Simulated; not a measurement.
In doubt: masses and optical values from hybrid runs of this build are listed as unsure (in some of the runs), which bears on the screening that GW takes from such a start.

System: GaSe (GaSe-type monolayer).

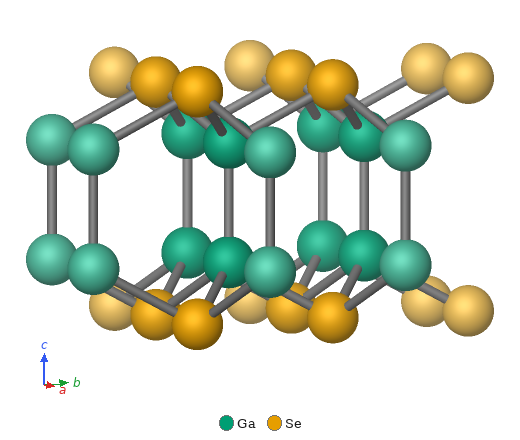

The structure (gallium teal, selenium orange). 2×2×1 cells are drawn. Some periodic images of atoms are drawn too.

The cell holds 4 atoms: 2 Ga and 2 Se. Its edges and angles: a = 3.817 Å, b = 3.817 Å, c = 32.800 Å, α = 90.0°, β = 90.0°, γ = 120.0°. Vacuum lies along c.

```
Ga Se
1.0
     3.81685    0.00000    0.00000
    -1.90842    3.30549    0.00000
     0.00000    0.00000   32.80000
Ga Se
2 2
Direct
  0.33333 0.66667 0.53763
  0.33333 0.66667 0.46237
  0.66667 0.33333 0.57332
  0.66667 0.33333 0.42668
```

The structure was relaxed with PBE. The runs that relaxed it are not among those shown. PAW set soft_2, made with PBE.

Gaps computed with an electronic-structure code without a self-energy: HSE06 2.68 eV, r2SCAN 2.27 eV and PBE0 3.34 eV.

What gap should G0W0 on HSE06 give (6×6×1 mesh, 503 empty bands, screening to 66 eV, default PAW files)?

About 3.74 eV: on its mesh the run moves the gap from 2.70 eV by +1.06 eV, and the mesh misses the edges by 0.02 eV. Among the scalar-relativistic levels given, PBE0 is nearest (−0.40 eV). Bands and cutoff are finite, so the gap is not at the basis limit. The miss can reach some tenths of an eV and take either sign; the mesh is an error of its own. The mesh in the plane is coarse for a sheet; gap and any exciton binding can still move on denser ones. The many-body steps are scalar-relativistic: spin-orbit coupling is not in them.

Measured cost of this study's runs, whether or not they are used above (GaSe, 4 atoms), all on 1 × NVIDIA H100 80GB HBM3 (shared by up to 6 runs) with 3 threads of AMD EPYC 7R13 (Zen 3), shared host:

| run | level | k-mesh | cutoff | empty bands | screening cutoff | frequencies | runs | wall time |
| --- | --- | --- | --- | --- | --- | --- | --- | --- |
| cell relaxation | PBE | 6×6×1 | 420 eV | – | – | – | 1 | 12 s |
| SCF and bands | PBE | 6×6×1 | 420 eV | – | – | – | 1 | 7.6 s |
| G0W0 | PBE | 3×3×1 to 9×9×1 | 420 eV | 178 to 1991 | 33 eV to 165 eV | contour deformation; plasmon pole | 8 | 15 s to 3.2 min each |
| SCF and bands | HSE06 | 6×6×1 | 420 eV | – | – | – | 1 | 32 s |
| SCF and bands | PBE, spin-orbit | 9×9×1 | 420 eV | – | – | – | 1 | 14 s |
| SCF and bands | r2SCAN | 9×9×1 | 500 eV | – | – | – | 1 | 12 s |
| G0W0 | HSE06 | 6×6×1 | 420 eV | 503 | 66 eV | contour deformation | 1 | 97 s |
| G0W0 (altered settings) | PBE | 6×6×1 | 420 eV | 196 to 436 | 10 eV to 66 eV | contour deformation | 2 | 20 to 35 s each |
| SCF and optical response | PBE | 18×18×1 | 420 eV | – | – | – | 1 | 62 s |
| SCF and bands | PBE0 | 6×6×1 | 420 eV | – | – | – | 1 | 33 s |

[Paths, hosts, dates, memory and timing lines, banners, echoed tables and standing remarks are left out of the program output.]

[Logs are printed without paths, hosts, clocks, repeated set-up lines and the standing remarks that a program may print on its own settings, such as how far it seeks lower states.]

[Runs of the session that timed out or met a known fault of the program may be left out.]

[Cells called generated may have been cut or substituted from an entry of the Crystallography Open Database or the Materials Project.]

[Hosts, paths, dates, database ids (printed as entryN), source tags and the programs' standing remarks are cut or masked in the printed files.]
